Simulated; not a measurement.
# LuSc4O: a trial structure relaxed

Aim: relax a trial structure of LuSc4O and see where it ends.

Computed with an electronic-structure code (DFT PBE, scalar-relativistic, plane waves, PAW, unless a step's input says otherwise).

## (1) The structure to begin with

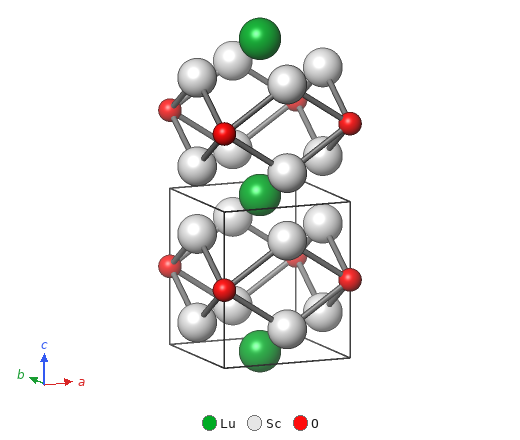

The starting structure, seen slightly off an axis (lutetium green, scandium white, oxygen red). 1×1×2 cells are drawn. Atoms on the faces are drawn again on the opposite ones.

Coordinates:

```
Lu Sc O
1.0
     4.55902    0.00000    0.00000
     0.00000    4.55902    0.00000
     0.00000    0.00000    5.29536
Lu Sc O
1 4 1
Direct
  0.50000 0.50000 0.00000
  0.00000 0.50000 0.78361
  0.50000 0.00000 0.78361
  0.00000 0.50000 0.21639
  0.50000 0.00000 0.21639
  0.00000 0.00000 0.50000
```

A structure generator made this guess: random cell by space group and Wyckoff sites (P4/mmm, No. 123). Its size is a rough estimate.

## (2) The guess as it stands, on a coarse mesh

Contents of input.yaml:

```yaml
crystal:
  lattice:
    - [4.55902214, 0.0, 0.0]
    - [0.0, 4.55902214, 0.0]
    - [0.0, 0.0, 5.29535803]
  atoms:
    - { symbol: Lu, position: [0.5, 0.5, 0.0] }
    - { symbol: Sc, position: [0.0, 0.5, 0.78360545] }
    - { symbol: Sc, position: [0.5, 0.0, 0.78360545] }
    - { symbol: Sc, position: [0.0, 0.5, 0.21639455] }
    - { symbol: Sc, position: [0.5, 0.0, 0.21639455] }
    - { symbol: O, position: [0.0, 0.0, 0.5] }
basis:
  ecutwfc: 420
kpoints:
  mp_grid: { grid: [4, 4, 4] }
hamiltonian:
  xc: pbe
scf:
  occupations: { method: gaussian, width: 0.1 }
  lower_state_search: "off"
output:
  forces: true
  stress: true
  eigenvalues: true
```

Started as:

```console
$ dft run input.yaml --threads 1 --pin off --max-ram 2560MiB --backend cpu --events-out ev --progress --plain --runs-dir out
```

The log of the run, cut to the lines that bear on the results:

```text
Warning: RAYON_NUM_THREADS=1 ignored (pool sized by the plan → 1); use --threads N
[...]
Pseudopotentials: kind: paw
Pseudopotential: Lu, paw, valence charge 25, recommended cutoff 420 eV (normal), Lu.paw
Pseudopotential: Sc, paw, valence charge 11, recommended cutoff 420 eV (normal), Sc.paw
Pseudopotential: O, paw, valence charge 6, recommended cutoff 420 eV (normal), O.paw
Functional definition: PBE
[...]
Crystal: 6 atoms, lattice volume = 110.062 Å³
Basis set: ecut = 420 eV, 2153 PW (Γ), exchange–correlation on 64×64×72 points (8 copies of the dense FFT grid, shifted against one another)
Bands: 45, of which v1, the nominal top of the filled ones, is band 38 counted from 1 (37 counted from 0)
Symmetry: 16 space group operations
Space group: P4/mmm (ITA 123), of the structure as read, at distance tolerance 4.8e-5 Å
k-points: 18 of 64
[...]
SCF iter   1: F=—  HF=-23835.305825 eV  |F-HF|=—  |Δ(HF+E_count)|=         —  Δρ=1.50e-2  dr2=6.22e-1  ethr=1.77e-3  ⟨swp⟩=8.2  Hψ=3702  notcnv=0
[...]
SCF iter  10: F=-23835.175586 eV  HF=-23835.175586 eV  |F-HF|=2.95e-8  |Δ(HF+E_count)|=   2.38e-8  Δρ=5.67e-6  dr2=5.15e-8  ethr=1.33e-10  ⟨swp⟩=13.3  Hψ=4621  notcnv=0
[...]
SCF converged after 10 iterations
Free energy (F): -23835.175586 eV
[...]
E sigma→0 (E₀):  -23835.168962 eV
Entropy (-TS):   -0.013248 eV (-2.208 meV/atom)
Fermi energy:    12.560574 eV
[...]
--- Forces (eV/Å), atoms counted from 1 ---
  atom   1  Lu     0.00000000     0.00000000     0.00000000
  atom   2  Sc     0.00000000     0.00000000    -5.16672015
  atom   3  Sc    -0.00000000     0.00000000    -5.16672015
  atom   4  Sc     0.00000000     0.00000000     5.16672015
  atom   5  Sc    -0.00000000     0.00000000     5.16672015
  atom   6  O     -0.00000000     0.00000000     0.00000000
[...]
--- Stress (GPa, compression-positive) ---
       11.649335       0.000000       0.000000
        0.000000      11.649335       0.000000
        0.000000       0.000000      29.362379
  P = ⅓ Tr σ = 17.5537 GPa (175.537 kbar)
--- Band table (eV; the first three rows and the last of 18) ---
[...]
```

It took 6.5 s on 1 thread of Intel Xeon at 2.70GHz, shared host; peak memory 0.44 GiB.

From the probe: pressure 17.6 GPa, largest force 5.17 eV/Å, gap on this mesh none (metal). A guess like this is first relaxed loosely on the coarse mesh.

## (3) Rough relaxation on the coarse mesh

Changes to input.yaml since step 2:

```diff
@@ -25 +25,6 @@
   eigenvalues: true
+relax:
+  adjacent_minimum: "off"
+  f_tol: 0.04
+  max_steps: 70
+  cell: { stress_tol: 0.4 }
```

Started as:

```console
$ dft run input.yaml --threads 1 --pin off --max-ram 2560MiB --backend cpu --events-out ev --progress --plain --runs-dir out
```

The log of the run:

```text
Warning: RAYON_NUM_THREADS=1 ignored (pool sized by the plan → 1); use --threads N
Engine: dft, x86_64-unknown-linux-gnu
[... 5 set-up lines as earlier in the session ...]
  parameter kappa = 0.804
  parameter beta = 0.06672455060314922
  exchange = pbe_x(kappa = kappa, mu = beta*pi^2/3)
  correlation = pbe_c(beta = beta)
Crystal: 6 atoms, lattice volume = 110.062 Å³
Basis set: ecut = 420 eV, 2153 PW (Γ), exchange–correlation on 64×64×72 points (8 copies of the dense FFT grid, shifted against one another)
Bands: 45, of which v1, the nominal top of the filled ones, is band 38 counted from 1 (37 counted from 0)
[... 2 set-up lines as earlier in the session ...]
k-points: 18 of 64
Non-local potential: Lu, projectors of the file, l = 0: 3, l = 1: 2, l = 2: 2, l = 3: 3
Non-local potential: Sc, projectors of the file, l = 0: 3, l = 1: 2, l = 2: 3, l = 3: 1
Non-local potential: O, projectors of the file, l = 0: 2, l = 1: 2, l = 2: 1
PAW form: soft (Blöchl's): semilocal exchange-correlation on the pseudo side does not see the compensation charge
PAW one-centre angular grid: Lu, 590 points (default); XC on 64 Gauss nodes
PAW one-centre angular grid: Sc, 590 points (default); XC on 64 Gauss nodes
PAW one-centre angular grid: O, 110 points (default); XC on 64 Gauss nodes
Initial density: superposition of atomic densities (neutral atoms: chi_scale 0, normalization atom), corrected by the library's trained network
Initial wavefunctions: pseudopotential atomic-orbital guess
Functional: x = pbe(κ = 0.804, μ = 0.2195149727645171), c = pbe(β = 0.06672455060314922)
SCF iter   1: F=—  HF=-23835.305825 eV  |F-HF|=—  |Δ(HF+E_count)|=         —  Δρ=1.50e-2  dr2=6.22e-1  ethr=1.77e-3  ⟨swp⟩=8.2  Hψ=3702  notcnv=0
preconditioner: auto → Kerker (q_TF=auto, 2.559 Å⁻¹)  [metal: Δε(μ)=0.070 eV  Ē_g=5.111 eV  σ=0.100 eV  W_gap=0.36  n_scr=28 (ndim 8)  ℏωp=20.9 eV  f_vac=0.000  D(μ)=4.80/eV (n_scr^D=40)]
SCF iter   2: F=—  HF=-23835.224268 eV  |F-HF|=—  |Δ(HF+E_count)|=   8.16e-2  Δρ=7.42e-3  dr2=2.10e-1  ethr=8.30e-4  ⟨swp⟩=2.7  Hψ=1430  notcnv=0  defer=20
SCF iter   3: F=—  HF=-23835.181757 eV  |F-HF|=—  |Δ(HF+E_count)|=   4.25e-2  Δρ=3.38e-3  dr2=3.49e-2  ethr=2.80e-4  ⟨swp⟩=2.3  Hψ=1350  notcnv=0  defer=20
SCF iter   4: F=—  HF=-23835.176206 eV  |F-HF|=—  |Δ(HF+E_count)|=   5.55e-3  Δρ=1.16e-3  dr2=1.79e-3  ethr=4.66e-5  ⟨swp⟩=2.0  Hψ=1182  notcnv=0  defer=20
SCF iter   5: F=—  HF=-23835.176424 eV  |F-HF|=—  |Δ(HF+E_count)|=   2.17e-4  Δρ=7.53e-4  dr2=6.44e-4  ethr=2.38e-6  ⟨swp⟩=2.9  Hψ=1771  notcnv=0  defer=26
SCF iter   6: F=—  HF=-23835.175930 eV  |F-HF|=—  |Δ(HF+E_count)|=   4.93e-4  Δρ=2.36e-4  dr2=7.27e-5  ethr=8.59e-7  ⟨swp⟩=3.0  Hψ=1588  notcnv=0  defer=26
SCF iter   7: F=—  HF=-23835.175910 eV  |F-HF|=—  |Δ(HF+E_count)|=   2.08e-5  Δρ=8.06e-5  dr2=1.12e-5  ethr=9.69e-8  ⟨swp⟩=3.0  Hψ=1726  notcnv=0  defer=26
SCF iter   8: F=—  HF=-23835.175585 eV  |F-HF|=—  |Δ(HF+E_count)|=   3.24e-4  Δρ=2.55e-5  dr2=9.61e-7  ethr=1.50e-8  ⟨swp⟩=2.0  Hψ=1468  notcnv=0  defer=26
SCF iter   9: F=—  HF=-23835.175586 eV  |F-HF|=—  |Δ(HF+E_count)|=   3.03e-7  Δρ=1.05e-5  dr2=1.55e-7  ethr=1.28e-9  ⟨swp⟩=2.4  Hψ=1469  notcnv=0  defer=26
SCF iter  10: F=-23835.175586 eV  HF=-23835.175586 eV  |F-HF|=2.94e-8  |Δ(HF+E_count)|=   2.39e-8  Δρ=5.67e-6  dr2=5.14e-8  ethr=1.33e-10  ⟨swp⟩=13.3  Hψ=4621  notcnv=0
SCF 1 converged in 10 iterations: F = -23835.175586 eV  dr2 = 5.14e-8
relax step   1: F+E_penalty+E_count = -23835.17558562 eV  Δ(F+E_penalty+E_count) = +0.000e0 eV  max|allowed force component| = 5.167e0 eV/Å  Δτ_max = 0.0000 Å  P = +17.554 GPa  Ω = 110.062 Å³  (10 SCF iters, dr2 threshold 1.00e-7 eV, accepted)
[... from here on, the SCF cycles and remarks between the steps are left out ...]
relax step   2: F+E_penalty+E_count = -23837.56052061 eV  Δ(F+E_penalty+E_count) = -2.385e0 eV  max|allowed force component| = 1.729e0 eV/Å  Δτ_max = 0.1786 Å  P = +9.320 GPa  Ω = 118.196 Å³  energy of the carried Pulay correction = -7.454e-3 eV  (11 SCF iters, dr2 threshold 6.00e-7 eV, accepted)
relax step   3: F+E_penalty+E_count = -23838.56876769 eV  Δ(F+E_penalty+E_count) = -1.008e0 eV  max|allowed force component| = 5.330e-1 eV/Å  Δτ_max = 0.0556 Å  P = +5.333 GPa  Ω = 123.466 Å³  energy of the carried Pulay correction = -1.201e-2 eV  (9 SCF iters, dr2 threshold 6.00e-7 eV, accepted)
relax step   4: F+E_penalty+E_count = -23839.17036704 eV  Δ(F+E_penalty+E_count) = -6.016e-1 eV  max|allowed force component| = 2.480e-1 eV/Å  Δτ_max = 0.0197 Å  P = +2.953 GPa  Ω = 127.426 Å³  energy of the carried Pulay correction = -1.530e-2 eV  (9 SCF iters, dr2 threshold 6.00e-7 eV, accepted)
relax step   5: F+E_penalty+E_count = -23839.58284490 eV  Δ(F+E_penalty+E_count) = -4.125e-1 eV  max|allowed force component| = 4.133e-1 eV/Å  Δτ_max = 0.0056 Å  P = +1.584 GPa  Ω = 128.999 Å³  energy of the carried Pulay correction = -1.657e-2 eV  (9 SCF iters, dr2 threshold 6.00e-7 eV, accepted)
relax step   6: F+E_penalty+E_count = -23839.84654049 eV  Δ(F+E_penalty+E_count) = -2.637e-1 eV  max|allowed force component| = 2.760e-1 eV/Å  Δτ_max = 0.0368 Å  P = +0.276 GPa  Ω = 129.974 Å³  energy of the carried Pulay correction = -1.736e-2 eV  (9 SCF iters, dr2 threshold 6.00e-7 eV, accepted)
relax step   7: F+E_penalty+E_count = -23840.01083428 eV  Δ(F+E_penalty+E_count) = -1.643e-1 eV  max|allowed force component| = 2.310e-1 eV/Å  Δτ_max = 0.0491 Å  P = -0.042 GPa  Ω = 128.372 Å³  energy of the carried Pulay correction = -1.607e-2 eV  (9 SCF iters, dr2 threshold 6.00e-7 eV, accepted)
relax step   8: F+E_penalty+E_count = -23840.16103139 eV  Δ(F+E_penalty+E_count) = -1.502e-1 eV  max|allowed force component| = 2.890e-1 eV/Å  Δτ_max = 0.0672 Å  P = +0.841 GPa  Ω = 125.206 Å³  energy of the carried Pulay correction = -1.347e-2 eV  (10 SCF iters, dr2 threshold 6.00e-7 eV, accepted)
relax step   9: F+E_penalty+E_count = -23840.30055472 eV  Δ(F+E_penalty+E_count) = -1.395e-1 eV  max|allowed force component| = 2.217e-1 eV/Å  Δτ_max = 0.0657 Å  P = +0.699 GPa  Ω = 124.002 Å³  energy of the carried Pulay correction = -1.246e-2 eV  (11 SCF iters, dr2 threshold 6.00e-7 eV, accepted)
relax step  10: F+E_penalty+E_count = -23840.26253433 eV  Δ(F+E_penalty+E_count) = +3.802e-2 eV  max|allowed force component| = 5.564e-1 eV/Å  Δτ_max = 0.0817 Å  P = -0.619 GPa  Ω = 124.200 Å³  energy of the carried Pulay correction = -1.263e-2 eV  (10 SCF iters, dr2 threshold 6.00e-7 eV, rejected (line search))
relax step  11: F+E_penalty+E_count = -23840.32977773 eV  Δ(F+E_penalty+E_count) = -2.922e-2 eV  max|allowed force component| = 7.675e-2 eV/Å  Δτ_max = 0.0258 Å  P = -0.155 GPa  Ω = 124.492 Å³  energy of the carried Pulay correction = -1.287e-2 eV  (13 SCF iters, accepted)
relax step  12: F+E_penalty+E_count = -23840.33233128 eV  Δ(F+E_penalty+E_count) = -2.554e-3 eV  max|allowed force component| = 2.163e-2 eV/Å  Δτ_max = 0.0098 Å  P = +0.069 GPa  Ω = 123.928 Å³  energy of the carried Pulay correction = -1.240e-2 eV  (8 SCF iters, dr2 threshold 3.68e-7 eV, accepted)
relax step  13: F+E_penalty+E_count = -23840.90093394 eV  Δ(F+E_penalty+E_count) = -5.686e-1 eV  max|allowed force component| = 4.879e-2 eV/Å  Δτ_max = 0.0000 Å  P = +4.434 GPa  Ω = 123.928 Å³  stress off target by 1.18e1 GPa  SCF on the basis re-selected at this cell (its energy is not comparable with the rows above)  (9 SCF iters)
relax step  14: F+E_penalty+E_count = -23841.13748986 eV  Δ(F+E_penalty+E_count) = -2.366e-1 eV  max|allowed force component| = 1.737e-1 eV/Å  Δτ_max = 0.0134 Å  P = +4.847 GPa  Ω = 123.275 Å³  energy of the carried Pulay correction = +5.286e-4 eV  (9 SCF iters, dr2 threshold 6.00e-7 eV, accepted)
relax step  15: F+E_penalty+E_count = -23841.43769818 eV  Δ(F+E_penalty+E_count) = -3.002e-1 eV  max|allowed force component| = 2.826e-3 eV/Å  Δτ_max = 0.0315 Å  P = +2.670 GPa  Ω = 127.728 Å³  energy of the carried Pulay correction = -3.351e-3 eV  (10 SCF iters, dr2 threshold 6.00e-7 eV, accepted)
relax step  16: F+E_penalty+E_count = -23841.65804725 eV  Δ(F+E_penalty+E_count) = -2.203e-1 eV  max|allowed force component| = 2.971e-3 eV/Å  Δτ_max = 0.0189 Å  P = +1.891 GPa  Ω = 128.882 Å³  energy of the carried Pulay correction = -4.500e-3 eV  (11 SCF iters, dr2 threshold 6.00e-7 eV, accepted)
relax step  17: F+E_penalty+E_count = -23841.79640280 eV  Δ(F+E_penalty+E_count) = -1.384e-1 eV  max|allowed force component| = 4.271e-2 eV/Å  Δτ_max = 0.0176 Å  P = +0.950 GPa  Ω = 130.306 Å³  energy of the carried Pulay correction = -6.018e-3 eV  (10 SCF iters, dr2 threshold 6.00e-7 eV, accepted)
relax step  18: F+E_penalty+E_count = -23841.85251519 eV  Δ(F+E_penalty+E_count) = -5.611e-2 eV  max|allowed force component| = 6.050e-2 eV/Å  Δτ_max = 0.0115 Å  P = +0.479 GPa  Ω = 130.499 Å³  energy of the carried Pulay correction = -6.216e-3 eV  (9 SCF iters, dr2 threshold 6.00e-7 eV, accepted)
relax step  19: F+E_penalty+E_count = -23841.85135948 eV  Δ(F+E_penalty+E_count) = +1.156e-3 eV  max|allowed force component| = 8.622e-2 eV/Å  Δτ_max = 0.0100 Å  P = -0.233 GPa  Ω = 131.789 Å³  energy of the carried Pulay correction = -7.715e-3 eV  (9 SCF iters, dr2 threshold 6.00e-7 eV, accepted)
relax step  20: F+E_penalty+E_count = -23841.85390914 eV  Δ(F+E_penalty+E_count) = -2.550e-3 eV  max|allowed force component| = 2.581e-4 eV/Å  Δτ_max = 0.0067 Å  P = -0.009 GPa  Ω = 131.411 Å³  energy of the carried Pulay correction = -7.266e-3 eV  (8 SCF iters, dr2 threshold 4.65e-7 eV, accepted)
relax step  21: F+E_penalty+E_count = -23841.91041846 eV  Δ(F+E_penalty+E_count) = -5.651e-2 eV  max|allowed force component| = 2.731e-3 eV/Å  Δτ_max = 0.0000 Å  P = +0.413 GPa  Ω = 131.411 Å³  stress off target by 1.22e0 GPa  SCF on the basis re-selected at this cell (its energy is not comparable with the rows above)  (7 SCF iters)
relax step  22: F+E_penalty+E_count = -23841.91609168 eV  Δ(F+E_penalty+E_count) = -5.673e-3 eV  max|allowed force component| = 5.495e-3 eV/Å  Δτ_max = 0.0040 Å  P = +0.004 GPa  Ω = 132.340 Å³  energy of the carried Pulay correction = -7.187e-4 eV  (7 SCF iters, dr2 threshold 6.00e-7 eV, accepted)
relax step  23: F+E_penalty+E_count = -23841.91682134 eV  Δ(F+E_penalty+E_count) = -7.297e-4 eV  max|allowed force component| = 5.407e-3 eV/Å  Δτ_max = 0.0000 Å  P = +0.005 GPa  Ω = 132.340 Å³  stress off target by 1.23e-1 GPa  SCF on the basis re-selected at this cell (its energy is not comparable with the rows above)  (6 SCF iters)
basis re-selected at this cell: Δ(F+E_penalty+E_count) = -7.297e-4 eV, ΔP = +0.001 GPa vs the last step (what re-selecting the basis moved, of the pressure what is left beyond the Pulay correction that the steps carried, after the strain that the cell walked since its last selection, with what the two solves' SCF thresholds leave and, on support functions, any second-order correction that the steps lacked; it is no measure of the basis error at this ecutwfc). This SCF's stress stands 1.23e-1 GPa from its target on what of the cell is left free (relax.cell.stress_tol is 4.00e-1 GPa) and its largest allowed force component is 5.41e-3 eV/Å (relax.f_tol is 4.00e-2 eV/Å): within both
SCF converged after 6 iterations
Free energy (F): -23841.916821 eV
Harris-Foulkes:  -23841.916821 eV  (|F-HF|=2.80e-10)
Internal energy: -23841.855588 eV  (E = F + TS)
E sigma→0 (E₀):  -23841.886204 eV
Entropy (-TS):   -0.061234 eV (-10.206 meV/atom)
Fermi energy:    10.697652 eV
--- Per-component energies (eV) ---
  E_band       = -721.526524
  E_kinetic    = 1641.112094
  E_local      = -11281.390839  (includes V_loc(G=0)·N_el)
  E_nonlocal   = 966.802929
  E_hartree    = 4486.582197
  E_xc         = -708.904369
  E_vxc        = -868.695233  (∫ρ·V_xc dr)
  E_paw        = -11357.671584  (= ΣΔE_a)
  E_vpaw       = -152.521195  (= ΣTr[D̂ρ^β])
  E_aug_tail   = 0.002447  (compensation charges beyond the density's cutoff)
  E_ewald      = -7588.388462
  E_smearing   = -0.061234  (= −TS)
  E_closure    = 0.000000  (closes the sum)
  Σ components = -23841.916821   (vs F -23841.916821, Δ=0.00e0)
--- Forces (eV/Å), atoms counted from 1 ---
  atom   1  Lu     0.00000000     0.00000000     0.00000000
  atom   2  Sc     0.00000000     0.00000000     0.00540725
  atom   3  Sc     0.00000000     0.00000000     0.00540725
  atom   4  Sc     0.00000000     0.00000000    -0.00540725
  atom   5  Sc     0.00000000     0.00000000    -0.00540725
  atom   6  O     -0.00000000     0.00000000     0.00000000
  max |Σ_I F_I| component: 1.58e-30 eV/Å
--- Stress (GPa, compression-positive) ---
       -0.053823       0.000000       0.000000
        0.000000      -0.053823       0.000000
        0.000000       0.000000       0.122935
  P = ⅓ Tr σ = 0.0051 GPa (0.051 kbar)
--- Band table (eV; the first three rows and the last of 18) ---
  k-point 0: bands = ["-46.2261", "-38.9297", "-38.8791", "-38.6852", "-38.6409", "-17.8738", "-17.8738", "-17.8356", "-17.8140", "-17.8140", "-17.5498", "-17.4384", "-17.2279", "-17.1163", "-17.1163", "-17.0805", "-17.0805", "-16.8702", "-16.8702", "-16.7545", "-9.1650", "4.0411", "4.7344", "4.7344", "5.0258", "5.0258", "5.0477", "5.0610", "5.0774", "5.0800", "5.0800", "5.9274", "7.9938", "8.1778", "9.5182", "9.8679", "10.2516", "10.5752", "10.6342", "11.1814", "11.4036", "11.4036", "11.7170", "11.7170", "12.0938"]
[... 3 lines left out ...]
--- Relaxed structure (20 steps of the walk, 19 accepted, 3 SCFs on fresh bases) ---
  F+E_penalty+E_count = -23841.91682134 eV   max|allowed force component| = 5.407e-3 eV/Å   (the final SCF, on the basis selected at the relaxed cell)
  cell:  # Å, volume = 132.3397 Å³
    - [3.9462876711661945, -2.358919827446697e-33, 0.0]
    - [5.725533561763828e-34, 3.9462876711661945, 0.0]
    - [0.0, 0.0, 8.497922752345909]
  atoms:
    - { symbol: Lu, position: [0.5, 0.5, 4.0949154574369886e-19] }
    - { symbol: Sc, position: [3.036726263023714e-34, 0.5, 0.6688679088697514] }
    - { symbol: Sc, position: [0.5, -4.2677534561853525e-35, 0.6688679088697516] }
    - { symbol: Sc, position: [2.5870548017146733e-34, 0.5, 0.3311320911302486] }
    - { symbol: Sc, position: [0.5, 3.455044484828631e-35, 0.3311320911302486] }
    - { symbol: O, position: [-3.147700229163282e-35, 4.2017466361766777e-35, 0.49999999999999994] }
```

Run time: 3.7 min. Hardware: 1 thread of Intel Xeon at 2.70GHz, shared host; peak memory 0.48 GiB.

The steps of the relaxation:

```csv
step,E - E(step 1) (eV/cell),largest force component (eV/Å),pressure (GPa),volume (Å³)
1,0.0000,5.1667,17.55,110.06
2,-2.3849,1.7288,9.32,118.20
3,-3.3932,0.5330,5.33,123.47
4,-3.9948,0.2480,2.95,127.43
5,-4.4073,0.4133,1.58,129.00
6,-4.6710,0.2760,0.28,129.97
7,-4.8352,0.2310,-0.04,128.37
8,-4.9854,0.2890,0.84,125.21
9,-5.1250,0.2217,0.70,124.00
10,-5.0869,0.5564,-0.62,124.20
11,-5.1542,0.0767,-0.15,124.49
12,-5.1567,0.0216,0.07,123.93
13,-5.7253,0.0488,4.43,123.93
14,-5.9619,0.1737,4.85,123.27
15,-6.2621,0.0028,2.67,127.73
16,-6.4825,0.0030,1.89,128.88
17,-6.6208,0.0427,0.95,130.31
18,-6.6769,0.0605,0.48,130.50
19,-6.6758,0.0862,-0.23,131.79
20,-6.6783,0.0003,-0.01,131.41
21,-6.7348,0.0027,0.41,131.41
22,-6.7405,0.0055,0.00,132.34
23,-6.7412,0.0054,0.01,132.34
```

Step 1 is the start. Steps 13, 21, 23 each repeat the geometry before them on a plane-wave basis chosen anew, so the energy can jump there without any move. Step 10 was tried and not accepted.

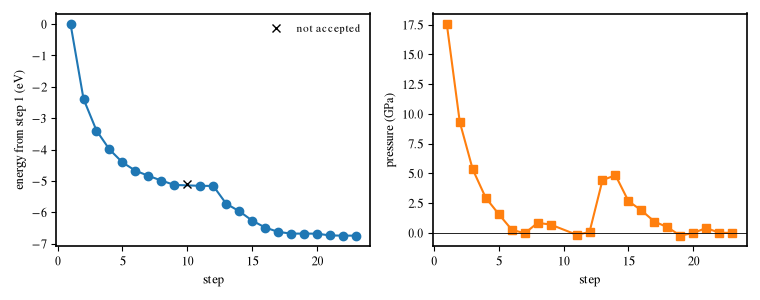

Energy and pressure along the relaxation.

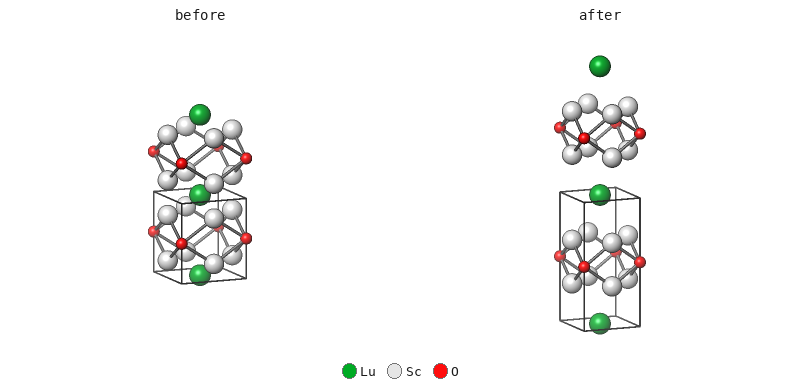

Before and after, at one scale.

|  | before | after | change |
| --- | --- | --- | --- |
| a (Å) | 4.559 | 3.946 | -13.4 % |
| b (Å) | 4.559 | 3.946 | -13.4 % |
| c (Å) | 5.295 | 8.498 | +60.5 % |
| volume (Å³/atom) | 18.34 | 22.06 | +20.2 % |
| shortest distance (Å) | 2.292 | 2.440 | +6.5 % |
| space group (0.01 Å) | P4/mmm | P4/mmm | same |

The run keeps the 16 symmetry operations of the start, so it could not have lowered the symmetry.

(Continued in part 2 of 2.)
